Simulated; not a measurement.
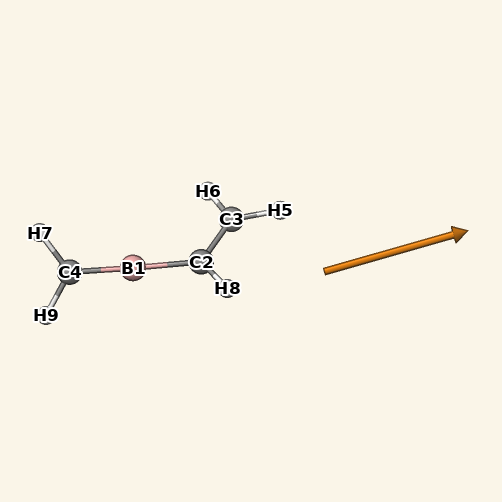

The arrow beside the molecule shows the direction of the dipole moment, from the negative to the positive end (its length means nothing). The computed structure is the end point of a PBE-D4/def2-SVP optimisation. No frequency run is at hand to confirm it as a minimum. Method: RKS PBE-D4/def2-SVP.

### How large is the dipole moment?

1.53 D; it points from the side of H9 to the side of H5 (the outermost atoms at the two ends).

Run time: the run behind this (9 atoms in its input) took 56 s of wall time on 2 threads of Intel Xeon Platinum 8259CL. The host was shared, so the time is rough. The program was a development build.
